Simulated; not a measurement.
# Te: one candidate structure, part 2 of 3

Where does Te go from the start given, alpha-gallium type (Cmce, No. 64)?

DFT r2SCAN, scalar-relativistic, plane waves, PAW. The steps go on from the part before.

**3. A loose first relaxation**

input.yaml reads:

```yaml
crystal:
  lattice:
    - [2.7461032007, -4.654135666, 0.0]
    - [2.7461032007, 4.654135666, 0.0]
    - [0.0, 0.0, 5.4995119722]
  atoms:
    - { symbol: Te, position: [0.1525, 0.8475, 0.0785] }
    - { symbol: Te, position: [0.6525, 0.3475, 0.4215] }
    - { symbol: Te, position: [0.8475, 0.1525, 0.9215] }
    - { symbol: Te, position: [0.3475, 0.6525, 0.5785] }
basis:
  ecutwfc: 500
kpoints:
  mp_grid: { grid: [4, 4, 4] }
hamiltonian:
  xc: r2scan
scf:
  occupations: { method: gaussian, width: 0.1 }
  lower_state_search: "off"
output:
  forces: true
  stress: true
  eigenvalues: true
relax:
  adjacent_minimum: "off"
  f_tol: 0.04
  max_steps: 70
  cell: { stress_tol: 0.4 }
```

The log of the run:

```text
Warning: RAYON_NUM_THREADS=1 ignored (pool sized by the plan → 1); use --threads N
Engine: dft, x86_64-unknown-linux-gnu
Pseudopotentials: kind: paw
Pseudopotential: Te, paw, valence charge 16, recommended cutoff 500 eV (meta_gga), Te.paw
Functional definition: r2SCAN
  parameter k0 = 0.174
  parameter k1 = 0.065
  parameter a1 = 4.9479
  exchange = r2scan_x(k0 = k0, k1 = k1, a1 = a1)
  correlation = r2scan_c
Crystal: 4 atoms, lattice volume = 140.576 Å³
Basis set: ecut = 500 eV, 3547 PW (Γ), exchange–correlation on 160×160×180 points (64 copies of the dense FFT grid, shifted against one another)
Bands: 39, of which v1, the nominal top of the filled ones, is band 32 counted from 1 (31 counted from 0)
Symmetry: 8 space group operations
Space group: Cmce (ITA 64), of the structure as read, at distance tolerance 5.2e-5 Å
k-points: 21 of 64
Non-local potential: Te, projectors of the file, l = 0: 2, l = 1: 2, l = 2: 2, l = 3: 2
PAW form: soft (Blöchl's): semilocal exchange-correlation on the pseudo side does not see the compensation charge
PAW frozen core: Te, regenerated for the run's functional (the file was generated under x = pbe(κ = 0.804, μ = 0.2195149727645171), c = pbe(β = 0.06672455060314922))
PAW one-centre angular grid: Te, 590 points (default); XC on 160 Gauss nodes
Initial density: superposition of atomic densities (neutral atoms: chi_scale 0, normalization atom), corrected by the library's trained network
Initial wavefunctions: pseudopotential atomic-orbital guess
Functional: x = r2scan, c = r2scan; τ floored in thin density (d = 2e-4 eV/Å³)
SCF iter   1: F=-27977.657483 eV  HF=-27977.634168 eV  |F-HF|=2.33e-2  |Δ(HF+E_count)|=         —  Δρ=2.67e-3  dr2=7.80e-3  dr2_τ=1.14e-3  ethr=1.77e-3  ⟨swp⟩=9.1  Hψ=3733  notcnv=0
preconditioner: auto → LDOS  [metal: Δε(μ)=0.027 eV  Ē_g=8.930 eV  σ=0.100 eV  W_gap=0.15  n_scr=28 (ndim 8)  ℏωp=15.3 eV  f_vac=0.061  D(μ)=4.69/eV (n_scr^D=28)  β→1.0]
SCF iter   2: F=-27977.657826 eV  HF=-27977.657582 eV  |F-HF|=2.44e-4  |Δ(HF+E_count)|=   2.34e-2  Δρ=9.53e-4  dr2=1.20e-3  dr2_τ=3.32e-5  ethr=1.22e-5  ⟨swp⟩=2.5  Hψ=1891  notcnv=0  defer=41
SCF iter   3: F=-27977.658001 eV  HF=-27977.658499 eV  |F-HF|=4.98e-4  |Δ(HF+E_count)|=   9.18e-4  Δρ=6.16e-4  dr2=6.86e-4  dr2_τ=1.88e-5  ethr=1.88e-6  ⟨swp⟩=2.0  Hψ=1539  notcnv=0  defer=41
SCF iter   4: F=-27977.658368 eV  HF=-27977.658351 eV  |F-HF|=1.64e-5  |Δ(HF+E_count)|=   1.48e-4  Δρ=1.17e-4  dr2=1.61e-5  dr2_τ=6.13e-7  ethr=1.07e-6  ⟨swp⟩=2.0  Hψ=1539  notcnv=0  defer=41
SCF iter   5: F=-27977.658379 eV  HF=-27977.658379 eV  |F-HF|=3.50e-8  |Δ(HF+E_count)|=   2.76e-5  Δρ=2.04e-5  dr2=8.04e-7  dr2_τ=1.36e-8  ethr=2.51e-8  ⟨swp⟩=2.0  Hψ=1455  notcnv=0  defer=41
SCF iter   6: F=-27977.658379 eV  HF=-27977.658379 eV  |F-HF|=6.68e-9  |Δ(HF+E_count)|=   2.45e-7  Δρ=8.02e-6  dr2=7.33e-8  dr2_τ=2.82e-9  ethr=1.56e-10  ⟨swp⟩=11.2  Hψ=4255  notcnv=0
SCF 1 converged in 6 iterations: F = -27977.658379 eV  dr2 = 7.33e-8
relax step   1: F+E_penalty+E_count = -27977.65837917 eV  Δ(F+E_penalty+E_count) = +0.000e0 eV  max|allowed force component| = 6.832e-1 eV/Å  Δτ_max = 0.0000 Å  P = -0.393 GPa  Ω = 140.576 Å³  (6 SCF iters, dr2 threshold 1.00e-7 eV, accepted)
Crystal: 4 atoms, lattice volume = 137.914 Å³
Basis set: ecut = 500 eV, 3473 PW (Γ), exchange–correlation on 160×160×180 points (64 copies of the dense FFT grid, shifted against one another)
Initial density: handed on by an earlier stage of this run
Initial wavefunctions: those handed on with the density
iter 1 solved again at ethr=3.32e-5 eV; its pass at ethr=3.10e-3 eV (dr2=2.13e-2 eV) is discarded
SCF iter   1: F=-27977.890197 eV  HF=-27977.538066 eV  |F-HF|=3.52e-1  |Δ(HF+E_count)|=         —  Δρ=4.47e-3  dr2=2.12e-2  dr2_τ=4.58e-1  ethr=3.32e-5  ⟨swp⟩=2.0  Hψ=4617  notcnv=0
preconditioner: auto → LDOS  [metal: Δε(μ)=0.032 eV  Ē_g=9.125 eV  σ=0.100 eV  W_gap=0.18  n_scr=28 (ndim 8)  ℏωp=15.5 eV  f_vac=0.055  D(μ)=3.53/eV (n_scr^D=20)  β→1.0]
SCF iter   2: F=-27977.909396 eV  HF=-27977.916230 eV  |F-HF|=6.83e-3  |Δ(HF+E_count)|=   3.78e-1  Δρ=2.62e-3  dr2=1.17e-2  dr2_τ=1.83e-4  ethr=3.32e-5  ⟨swp⟩=3.0  Hψ=1812  notcnv=0
SCF iter   3: F=-27977.913565 eV  HF=-27977.913991 eV  |F-HF|=4.25e-4  |Δ(HF+E_count)|=   2.24e-3  Δρ=9.78e-4  dr2=1.16e-3  dr2_τ=4.23e-5  ethr=1.83e-5  ⟨swp⟩=2.0  Hψ=1594  notcnv=0
SCF iter   4: F=-27977.914033 eV  HF=-27977.913999 eV  |F-HF|=3.40e-5  |Δ(HF+E_count)|=   8.25e-6  Δρ=2.59e-4  dr2=8.05e-5  dr2_τ=3.99e-6  ethr=1.81e-6  ⟨swp⟩=2.0  Hψ=1572  notcnv=0
SCF iter   5: F=-27977.914071 eV  HF=-27977.914066 eV  |F-HF|=5.11e-6  |Δ(HF+E_count)|=   6.69e-5  Δρ=6.96e-5  dr2=4.99e-6  dr2_τ=1.25e-7  ethr=1.26e-7  ⟨swp⟩=2.0  Hψ=1489  notcnv=0
SCF iter   6: F=-27977.914072 eV  HF=-27977.914072 eV  |F-HF|=3.39e-7  |Δ(HF+E_count)|=   6.36e-6  Δρ=2.88e-5  dr2=1.33e-6  dr2_τ=2.03e-8  ethr=7.80e-9  ⟨swp⟩=2.0  Hψ=1405  notcnv=0
SCF iter   7: F=-27977.914072 eV  HF=-27977.914072 eV  |F-HF|=4.17e-8  |Δ(HF+E_count)|=   1.13e-7  Δρ=9.68e-6  dr2=1.79e-7  dr2_τ=2.07e-9  ethr=6.25e-10  ⟨swp⟩=7.5  Hψ=3488  notcnv=0
SCF 2 converged in 7 iterations: F = -27977.914072 eV  dr2 = 1.79e-7
relax step   2: F+E_penalty+E_count = -27977.91407237 eV  Δ(F+E_penalty+E_count) = -2.557e-1 eV  max|allowed force component| = 9.682e-2 eV/Å  Δτ_max = 0.1137 Å  P = +1.420 GPa  Ω = 137.914 Å³  energy of the carried Pulay correction = +2.626e-4 eV  (7 SCF iters, dr2 threshold 4.00e-7 eV, accepted)
Crystal: 4 atoms, lattice volume = 147.245 Å³
Basis set: ecut = 500 eV, 3745 PW (Γ), exchange–correlation on 160×160×180 points (64 copies of the dense FFT grid, shifted against one another)
iter 1 solved again at ethr=5.82e-5 eV; its pass at ethr=3.10e-3 eV (dr2=3.73e-2 eV) is discarded
SCF iter   1: F=-27977.961845 eV  HF=-27977.569108 eV  |F-HF|=3.93e-1  |Δ(HF+E_count)|=         —  Δρ=3.64e-3  dr2=3.77e-2  dr2_τ=2.35e-1  ethr=5.82e-5  ⟨swp⟩=1.0  Hψ=4974  notcnv=0
preconditioner: auto → LDOS  [metal: Δε(μ)=0.018 eV  Ē_g=8.948 eV  σ=0.100 eV  W_gap=0.10  n_scr=26 (ndim 8)  ℏωp=15.0 eV  f_vac=0.066  D(μ)=5.74/eV (n_scr^D=54)  β→1.0]
SCF iter   2: F=-27977.981128 eV  HF=-27978.008385 eV  |F-HF|=2.73e-2  |Δ(HF+E_count)|=   4.39e-1  Δρ=3.66e-3  dr2=3.57e-2  dr2_τ=5.65e-4  ethr=5.82e-5  ⟨swp⟩=3.0  Hψ=1976  notcnv=0
SCF iter   3: F=-27977.999256 eV  HF=-27977.999364 eV  |F-HF|=1.08e-4  |Δ(HF+E_count)|=   9.02e-3  Δρ=9.63e-4  dr2=1.44e-3  dr2_τ=1.91e-5  ethr=5.58e-5  ⟨swp⟩=2.0  Hψ=1679  notcnv=0
SCF iter   4: F=-27977.999603 eV  HF=-27977.999546 eV  |F-HF|=5.78e-5  |Δ(HF+E_count)|=   1.82e-4  Δρ=2.32e-4  dr2=8.34e-5  dr2_τ=2.20e-6  ethr=2.25e-6  ⟨swp⟩=2.0  Hψ=1065  notcnv=0
SCF iter   5: F=-27977.999622 eV  HF=-27977.999641 eV  |F-HF|=1.86e-5  |Δ(HF+E_count)|=   9.49e-5  Δρ=9.95e-5  dr2=3.03e-5  dr2_τ=2.26e-7  ethr=1.30e-7  ⟨swp⟩=2.0  Hψ=1491  notcnv=0
SCF iter   6: F=-27977.999634 eV  HF=-27977.999636 eV  |F-HF|=2.11e-6  |Δ(HF+E_count)|=   4.12e-6  Δρ=3.03e-5  dr2=3.21e-6  dr2_τ=1.76e-8  ethr=4.73e-8  ⟨swp⟩=3.0  Hψ=1498  notcnv=0
SCF iter   7: F=-27977.999636 eV  HF=-27977.999636 eV  |F-HF|=1.30e-7  |Δ(HF+E_count)|=   6.13e-7  Δρ=1.05e-5  dr2=2.92e-7  dr2_τ=3.16e-9  ethr=6.25e-10  ⟨swp⟩=5.2  Hψ=3795  notcnv=0
SCF 3 converged in 7 iterations: F = -27977.999636 eV  dr2 = 2.92e-7
relax step   3: F+E_penalty+E_count = -27977.99963564 eV  Δ(F+E_penalty+E_count) = -8.556e-2 eV  max|allowed force component| = 2.399e-1 eV/Å  Δτ_max = 0.0731 Å  P = -0.155 GPa  Ω = 147.245 Å³  energy of the carried Pulay correction = -6.367e-4 eV  (7 SCF iters, dr2 threshold 4.00e-7 eV, accepted)
[... from here on, the SCF cycles and remarks between the steps are left out ...]
relax step   4: F+E_penalty+E_count = -27978.03700774 eV  Δ(F+E_penalty+E_count) = -3.737e-2 eV  max|allowed force component| = 8.525e-1 eV/Å  Δτ_max = 0.1408 Å  P = +2.198 GPa  Ω = 154.465 Å³  energy of the carried Pulay correction = -1.294e-3 eV  (7 SCF iters, dr2 threshold 4.00e-7 eV, accepted)
relax step   5: F+E_penalty+E_count = -27978.06974010 eV  Δ(F+E_penalty+E_count) = -3.273e-2 eV  max|allowed force component| = 2.680e-1 eV/Å  Δτ_max = 0.0686 Å  P = -0.139 GPa  Ω = 152.250 Å³  energy of the carried Pulay correction = -1.096e-3 eV  (7 SCF iters, dr2 threshold 4.00e-7 eV, accepted)
relax step   6: F+E_penalty+E_count = -27978.12965349 eV  Δ(F+E_penalty+E_count) = -5.991e-2 eV  max|allowed force component| = 1.287e-1 eV/Å  Δτ_max = 0.1089 Å  P = -0.770 GPa  Ω = 161.365 Å³  energy of the carried Pulay correction = -1.892e-3 eV  (7 SCF iters, dr2 threshold 4.00e-7 eV, accepted)
relax step   7: F+E_penalty+E_count = -27978.20323693 eV  Δ(F+E_penalty+E_count) = -7.358e-2 eV  max|allowed force component| = 1.201e-1 eV/Å  Δτ_max = 0.1319 Å  P = -0.775 GPa  Ω = 163.797 Å³  energy of the carried Pulay correction = -2.097e-3 eV  (7 SCF iters, dr2 threshold 4.00e-7 eV, accepted)
relax step   8: F+E_penalty+E_count = -27978.34402469 eV  Δ(F+E_penalty+E_count) = -1.408e-1 eV  max|allowed force component| = 3.572e-3 eV/Å  Δτ_max = 0.1419 Å  P = -1.553 GPa  Ω = 157.900 Å³  energy of the carried Pulay correction = -1.595e-3 eV  (6 SCF iters, dr2 threshold 4.00e-7 eV, accepted)
relax step   9: F+E_penalty+E_count = -27978.44849994 eV  Δ(F+E_penalty+E_count) = -1.045e-1 eV  max|allowed force component| = 3.703e-1 eV/Å  Δτ_max = 0.1140 Å  P = -0.857 GPa  Ω = 149.478 Å³  energy of the carried Pulay correction = -8.433e-4 eV  (7 SCF iters, dr2 threshold 4.00e-7 eV, accepted)
relax step  10: F+E_penalty+E_count = -27978.60279137 eV  Δ(F+E_penalty+E_count) = -1.543e-1 eV  max|allowed force component| = 2.376e-1 eV/Å  Δτ_max = 0.0759 Å  P = -0.706 GPa  Ω = 138.456 Å³  energy of the carried Pulay correction = +2.087e-4 eV  (7 SCF iters, dr2 threshold 4.00e-7 eV, accepted)
relax step  11: F+E_penalty+E_count = -27978.57370379 eV  Δ(F+E_penalty+E_count) = +2.909e-2 eV  max|allowed force component| = 3.909e-1 eV/Å  Δτ_max = 0.1190 Å  P = +0.489 GPa  Ω = 137.184 Å³  energy of the carried Pulay correction = +3.355e-4 eV  (8 SCF iters, dr2 threshold 4.00e-7 eV, rejected (line search))
relax step  12: F+E_penalty+E_count = -27978.63377164 eV  Δ(F+E_penalty+E_count) = -3.098e-2 eV  max|allowed force component| = 8.657e-2 eV/Å  Δτ_max = 0.0344 Å  P = -0.285 GPa  Ω = 138.270 Å³  energy of the carried Pulay correction = +2.272e-4 eV  (9 SCF iters, accepted)
relax step  13: F+E_penalty+E_count = -27978.64015853 eV  Δ(F+E_penalty+E_count) = -6.387e-3 eV  max|allowed force component| = 1.195e-2 eV/Å  Δτ_max = 0.0141 Å  P = -0.089 GPa  Ω = 136.292 Å³  energy of the carried Pulay correction = +4.251e-4 eV  (6 SCF iters, dr2 threshold 4.00e-7 eV, accepted)
Basis set: ecut = 500 eV, 3479 PW (Γ), exchange–correlation on 192×192×160 points (64 copies of the dense FFT grid, shifted against one another)
Initial wavefunctions: pseudopotential atomic-orbital guess (no wavefunctions were taken with the density)
iter 1 solved again at ethr=6.87e-7 eV; its pass at ethr=3.10e-3 eV (dr2=4.40e-4 eV) is discarded
SCF iter   1: F=-27978.645934 eV  HF=-27978.643938 eV  |F-HF|=2.00e-3  |Δ(HF+E_count)|=         —  Δρ=4.40e-4  dr2=8.43e-6  dr2_τ=1.93e-5  ethr=6.87e-7  ⟨swp⟩=3.1  Hψ=5602  notcnv=0
preconditioner: auto → Kerker (q_TF=auto, 2.405 Å⁻¹)  [metal: Δε(μ)=0.115 eV  Ē_g=9.245 eV  σ=0.100 eV  W_gap=0.49  n_scr=26 (ndim 8)  ℏωp=15.6 eV  f_vac=0.008  D(μ)=2.08/eV (n_scr^D=12)]
SCF iter   2: F=-27978.645938 eV  HF=-27978.645650 eV  |F-HF|=2.87e-4  |Δ(HF+E_count)|=   1.71e-3  Δρ=2.24e-4  dr2=2.19e-6  dr2_τ=1.81e-5  ethr=1.32e-8  ⟨swp⟩=2.0  Hψ=1579  notcnv=0
SCF iter   3: F=-27978.645942 eV  HF=-27978.645939 eV  |F-HF|=2.25e-6  |Δ(HF+E_count)|=   2.89e-4  Δρ=1.96e-5  dr2=8.66e-8  dr2_τ=1.18e-7  ethr=3.42e-9  ⟨swp⟩=2.0  Hψ=1495  notcnv=0
SCF iter   4: F=-27978.645942 eV  HF=-27978.645942 eV  |F-HF|=6.33e-10  |Δ(HF+E_count)|=   2.31e-6  Δρ=2.59e-6  dr2=1.75e-8  dr2_τ=4.38e-10  ethr=1.35e-10  ⟨swp⟩=2.4  Hψ=1506  notcnv=0
SCF iter   5: F=-27978.645942 eV  HF=-27978.645942 eV  |F-HF|=3.42e-10  |Δ(HF+E_count)|=   5.53e-9  Δρ=8.08e-7  dr2=2.22e-9  dr2_τ=4.95e-11  ethr=4.00e-12  ⟨swp⟩=5.2  Hψ=3781  notcnv=0
SCF 14 converged in 5 iterations: F = -27978.645942 eV  dr2 = 2.22e-9
relax step  14: F+E_penalty+E_count = -27978.64594172 eV  Δ(F+E_penalty+E_count) = -5.783e-3 eV  max|allowed force component| = 8.848e-3 eV/Å  Δτ_max = 0.0000 Å  P = -0.032 GPa  Ω = 136.292 Å³  stress off target by 5.34e-2 GPa  SCF on the basis re-selected at this cell (its energy is not comparable with the rows above)  (5 SCF iters)
basis re-selected at this cell: Δ(F+E_penalty+E_count) = -5.783e-3 eV, ΔP = +0.057 GPa vs the last step (what re-selecting the basis moved, of the pressure what is left beyond the Pulay correction that the steps carried, after the strain that the cell walked since its last selection, with what the two solves' SCF thresholds leave and, on support functions, any second-order correction that the steps lacked; it is no measure of the basis error at this ecutwfc). The dense FFT grid was sized anew with the basis: this SCF ran on 48×48×40 points, the steps before it on 40×40×45, so part of this shift can come from that change (see relax.cell in the input reference). This SCF's stress stands 5.34e-2 GPa from its target on what of the cell is left free (relax.cell.stress_tol is 4.00e-1 GPa) and its largest allowed force component is 8.85e-3 eV/Å (relax.f_tol is 4.00e-2 eV/Å): within both
SCF converged after 5 iterations
Free energy (F): -27978.645942 eV
Harris-Foulkes:  -27978.645942 eV  (|F-HF|=3.42e-10)
Internal energy: -27978.635519 eV  (E = F + TS)
E sigma→0 (E₀):  -27978.640730 eV
Entropy (-TS):   -0.010423 eV (-2.606 meV/atom)
Fermi energy:    8.446660 eV
--- Per-component energies (eV) ---
  E_band       = -1118.255748
  E_kinetic    = 717.789120
  E_local      = -5073.750246  (includes V_loc(G=0)·N_el)
  E_nonlocal   = -1242.145904
  E_hartree    = 3230.160417
  E_xc         = -458.373665
  E_vxc        = -443.873937  (∫ρ·V_xc dr)
  E_paw        = -18744.789910  (= ΣΔE_a)
  E_vpaw       = -1564.024349  (= ΣTr[D̂ρ^β])
  E_aug_tail   = -0.000153  (compensation charges beyond the density's cutoff)
  E_vtau       = 27.429853  (kinetic-family band-sum trace: ∫τ·v_τ [+ j·A + Jᵃ·Aᵃ] dr)
  E_ewald      = -6408.664598
  E_core_change = 1.139422  (= ΣΔE_core)
  E_smearing   = -0.010423  (= −TS)
  E_closure    = 0.000000  (closes the sum)
  Σ components = -27978.645942   (vs F -27978.645942, Δ=0.00e0)
--- Forces (eV/Å), atoms counted from 1 ---
  atom   1  Te     0.00000000    -0.00884802     0.00373087
  atom   2  Te     0.00000000    -0.00884802    -0.00373087
  atom   3  Te     0.00000000     0.00884802    -0.00373087
  atom   4  Te     0.00000000     0.00884802     0.00373087
  max |Σ_I F_I| component: 0.00e0 eV/Å
--- Stress (GPa, compression-positive) ---
       -0.009346       0.000000       0.000000
        0.000000      -0.034034       0.000000
        0.000000       0.000000      -0.053440
  P = ⅓ Tr σ = -0.0323 GPa (-0.323 kbar)
--- Band table (eV; the first three rows and the last of 21) ---
  k-point 0: bands = ["-29.8067", "-29.7914", "-29.6896", "-29.6783", "-29.6767", "-29.6696", "-29.6237", "-29.6195", "-29.6182", "-29.6117", "-29.6096", "-29.5923", "-29.5600", "-29.5539", "-29.5482", "-29.5417", "-29.5326", "-29.5261", "-29.5121", "-29.5068", "-5.5605", "-3.0579", "-2.5149", "-0.3333", "2.5644", "3.7417", "4.7230", "5.4341", "5.6719", "6.2803", "8.8405", "9.0601", "9.9615", "10.2518", "11.0705", "11.4819", "11.7286", "13.0759", "14.5451"]
  k-point 1: bands = ["-29.8044", "-29.7936", "-29.6880", "-29.6799", "-29.6757", "-29.6706", "-29.6231", "-29.6202", "-29.6172", "-29.6126", "-29.6070", "-29.5948", "-29.5530", "-29.5470", "-29.5458", "-29.5394", "-29.5348", "-29.5283", "-29.5191", "-29.5137", "-5.2833", "-3.5588", "-2.2586", "-0.7372", "2.8413", "4.0342", "5.1096", "5.2636", "6.0669", "6.5802", "7.8110", "7.9165", "8.8593", "9.0602", "11.5618", "11.9180", "12.4811", "14.0381", "15.2818"]
  k-point 2: bands = ["-29.7990", "-29.7990", "-29.6840", "-29.6840", "-29.6732", "-29.6732", "-29.6216", "-29.6216", "-29.6149", "-29.6149", "-29.6009", "-29.6009", "-29.5403", "-29.5403", "-29.5361", "-29.5361", "-29.5338", "-29.5338", "-29.5304", "-29.5304", "-4.5219", "-4.5219", "-1.5681", "-1.5681", "3.5603", "3.5603", "6.1888", "6.1888", "6.2193", "6.2193", "7.2053", "7.2053", "7.5412", "7.5412", "12.0485", "12.0485", "14.8471", "14.8471", "15.9165"]
  k-point 20: bands = ["-29.7986", "-29.7986", "-29.6833", "-29.6833", "-29.6765", "-29.6765", "-29.6224", "-29.6224", "-29.6115", "-29.6115", "-29.6014", "-29.6014", "-29.5400", "-29.5400", "-29.5365", "-29.5365", "-29.5339", "-29.5339", "-29.5300", "-29.5300", "-4.2461", "-4.2461", "-2.3282", "-2.3282", "5.4497", "5.4497", "5.6731", "5.6731", "5.8994", "5.8994", "7.8471", "7.8471", "8.2113", "8.2113", "9.3014", "9.3014", "15.0166", "15.0166", "15.0416"]
--- Relaxed structure (13 steps of the walk, 12 accepted, 1 SCFs on fresh bases) ---
  F+E_penalty+E_count = -27978.64594172 eV   max|allowed force component| = 8.848e-3 eV/Å   (the final SCF, on the basis selected at the relaxed cell)
  cell:  # Å, volume = 136.2922 Å³
    - [2.3447388362158876, -5.849302557800666, 0.0]
    - [2.3447388362158876, 5.849302557800666, 0.0]
    - [0.0, 0.0, 4.968697699639709]
  atoms:
    - { symbol: Te, position: [0.11507580167870013, 0.8849241983212998, -0.00012703750705671696] }
    - { symbol: Te, position: [0.6150758016787, 0.3849241983212998, 0.5001270375070566] }
    - { symbol: Te, position: [0.8849241983212998, 0.11507580167870013, 1.0001270375070566] }
    - { symbol: Te, position: [0.3849241983212998, 0.6150758016787, 0.49987296249294305] }
```

Wall time 2.4 min (1 thread of an x86-64 CPU, shared host); peak memory 0.91 GiB.

Relaxation path:

```
step  energy from step 1 (eV/cell)  largest force component (eV/Å)  pressure (GPa)  volume (Å³)
   1                        0.0000                          0.6832           -0.39       140.58
   2                       -0.2557                          0.0968            1.42       137.91
   3                       -0.3413                          0.2399           -0.16       147.25
   4                       -0.3786                          0.8525            2.20       154.47
   5                       -0.4114                          0.2680           -0.14       152.25
   6                       -0.4713                          0.1287           -0.77       161.36
   7                       -0.5449                          0.1201           -0.77       163.80
   8                       -0.6856                          0.0036           -1.55       157.90
   9                       -0.7901                          0.3703           -0.86       149.48
  10                       -0.9444                          0.2376           -0.71       138.46
  11                       -0.9153                          0.3909            0.49       137.18
  12                       -0.9754                          0.0866           -0.28       138.27
  13                       -0.9818                          0.0120           -0.09       136.29
  14                       -0.9876                          0.0088           -0.03       136.29
```

Step 1 is the start. Step 14 repeats the geometry before it on a plane-wave basis chosen anew for that cell, so its energy need not be comparable with the rows above. The walk judges its steps with a correction for the finite basis (Pulay term) that this column leaves out, so accepted steps can climb here and lower ones be refused.

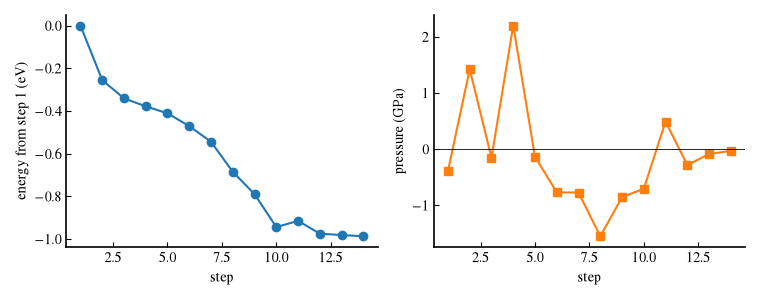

Energy and pressure along the relaxation.

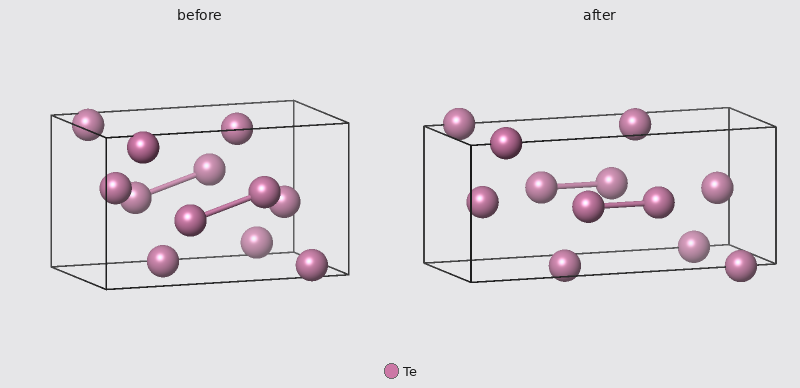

Before and after, at one scale.

Lengths and angles in the start's conventional setting:

|  | before | after | change |
| --- | --- | --- | --- |
| a (Å) | 5.492 | 4.689 | -14.6 % |
| b (Å) | 9.308 | 11.699 | +25.7 % |
| c (Å) | 5.500 | 4.969 | -9.7 % |
| volume (Å³/atom) | 35.14 | 34.07 | -3.0 % |
| shortest distance (Å) | 2.967 | 2.692 | -9.3 % |
| space group (0.01 Å) | Cmce | Fmmm | changed |

The run keeps the 8 symmetry operations of the start, so it could not have lowered the symmetry.

(Continued in part 3 of 3.)
